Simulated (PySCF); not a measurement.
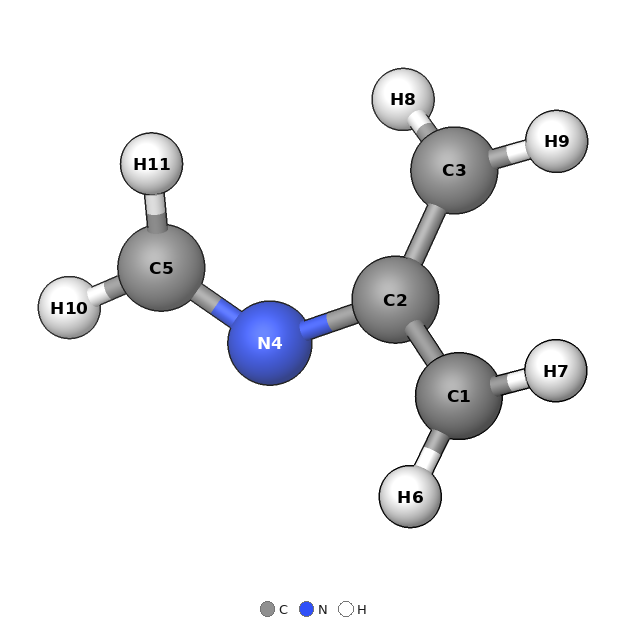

Charge 0, doublet. The computed structure is the end point of a GFN2-xTB optimisation. No frequency run is at hand to confirm it as a minimum. Method: UKS B3LYP, pcH-1 on C H N, non-relativistic (PySCF 2.14.0). Fermi-contact and spin-dipolar terms alone, no spin-orbit part.

> Which nucleus has the largest dipolar (anisotropic) hyperfine coupling?

13C at C1: principal values −55.2, −53.7, 108.9 MHz.

List the isotropic and dipolar parts for the nuclei with the largest dipolar parts, one of each equivalent set.

```csv
atom,isotope,a_iso (MHz),dipolar part (MHz)
C1,13C,57.9,"−55.2, −53.7, 108.9"
C3,13C,53.6,"−50.5, −48.9, 99.5"
C2,13C,−50.8,"−28.6, 11.8, 16.8"
H6,1H,−44.6,"−26.9, −0.5, 27.4"
H7,1H,−42.3,"−23.5, −1.8, 25.3"
H8,1H,−40.6,"−24.8, −0.4, 25.2"
H9,1H,−38.5,"−20.9, −1.9, 22.8"
C5,13C,−14.5,"−6.8, 3.3, 3.5"
```

Time and hardware: the PySCF run behind this (11 atoms in its input) took 20 s on one thread of Arm Neoverse V1, with a peak memory of 0.64 GiB. The host was shared, so the time is rough.
